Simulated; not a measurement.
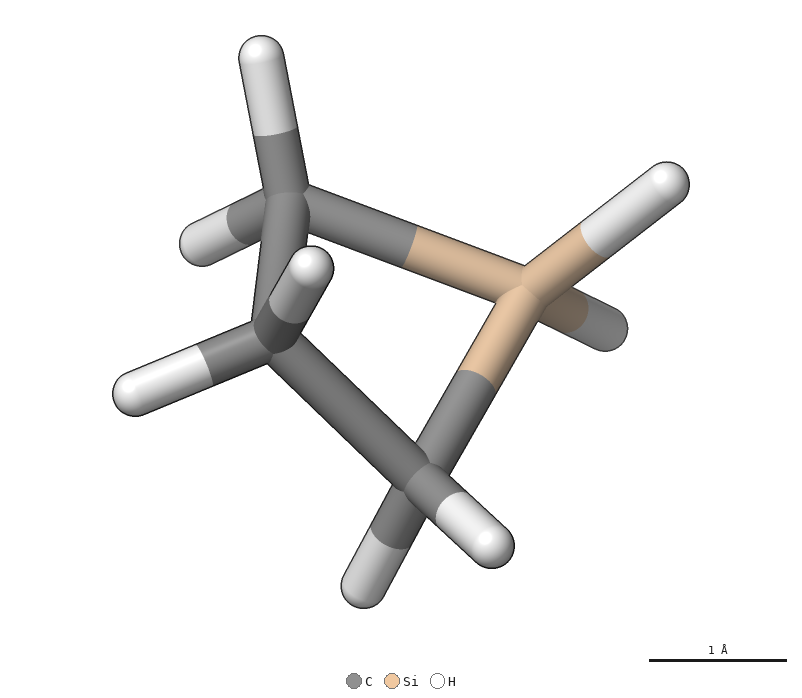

The picture shows the input geometry.

Input file:

```yaml
crystal:
  periodic: [false, false, false]
  atoms:
    - {symbol: C, position_ang: [-0.898518, 0.397071, -0.417822]}
    - {symbol: C, position_ang: [0.390125, 1.148372, 0.016012]}
    - {symbol: Si, position_ang: [0.929840, -0.484445, 0.785884]}
    - {symbol: C, position_ang: [-0.391086, -1.071175, -0.422838]}
    - {symbol: H, position_ang: [-1.328640, 0.735630, -1.364441]}
    - {symbol: H, position_ang: [-1.668490, 0.516389, 0.349380]}
    - {symbol: H, position_ang: [1.007816, 1.396388, -0.851179]}
    - {symbol: H, position_ang: [0.248789, 2.048595, 0.612214]}
    - {symbol: H, position_ang: [2.338887, -0.955682, 0.661272]}
    - {symbol: H, position_ang: [0.518179, -0.621197, 2.211420]}
    - {symbol: H, position_ang: [0.048656, -1.328680, -1.389997]}
    - {symbol: H, position_ang: [-1.118557, -1.836266, -0.155904]}
basis:
  gaussian: {orbitals: def2-SVP}
hamiltonian: {xc: {name: BLYP}}
md: {timestep: 1 fs, n_steps: 50, ensemble: nvt_langevin, temperature: 1000, initial_velocities: maxwell_boltzmann, friction: 0.01, seed: 757}
```

Command:

```sh
dft run in.yaml --threads 2 --pin off --events-out ev --progress --plain --max-ram 4352MiB
```

Output (its end):

```
mean field -11110.53440938 eV, -408.3046085540 hartree, gradient 2.9e-5 eV, S^2 0.000000; 1 other end points of the search recorded, 0 dependent functions left out
the calculation of the forces begins
reference -11110.53472986 eV, -408.3046203313 hartree; 20, 20 occupied and 80, 80 virtual orbitals, 1134 factors
md step    50: t =    50.00 fs  T =   769.5 K  F+E_penalty+E_count = -11110.53440938 eV  E_kin = 1.193551 eV  (30 SCF iters)
Total energy: -11110.53472986 eV, -408.3046203313 hartree
Atom 0 at    -1.141918     0.184127    -0.097804 Å, force    -0.785797     1.268735    -2.924898 eV/Å
Atom 1 at     0.019075     1.224422     0.122360 Å, force    -0.274992     0.850217     1.570195 eV/Å
Atom 2 at     0.903024    -0.220554     0.951967 Å, force     2.011292    -0.909090    -1.279401 eV/Å
Atom 3 at    -0.265153    -1.103028    -0.344979 Å, force     0.229878     1.402757    -0.263736 eV/Å
Atom 4 at    -1.820878     0.569719    -0.962128 Å, force     0.725761    -0.806643     0.595855 eV/Å
Atom 5 at    -1.898049     0.117213     0.713141 Å, force     0.569451    -0.143376     0.447298 eV/Å
Atom 6 at     0.503382     1.771260    -0.706483 Å, force    -0.250739    -0.581091    -0.598935 eV/Å
Atom 7 at    -0.250272     2.034255     0.826210 Å, force    -0.097076     0.127562     0.157914 eV/Å
Atom 8 at     2.437011    -0.622166     0.643997 Å, force    -1.147010     0.557939     0.632343 eV/Å
Atom 9 at     0.579408    -0.121908     2.418691 Å, force    -0.001807    -0.494107    -0.066846 eV/Å
Atom 10 at     0.183155    -1.119868    -1.412583 Å, force    -0.241262     0.292494     1.337133 eV/Å
Atom 11 at    -0.778478    -2.023257    -0.229961 Å, force    -0.737700    -1.565398     0.393078 eV/Å
Dipole moment:    -0.123382     0.050648    -0.002523 e Å
```

Self-consistency was reached.

Run time: the calculation behind this (12 atoms in its input) took 96 s of wall time on 2 threads of Intel Xeon Platinum 8259CL. The host was shared, and the program was a development build.
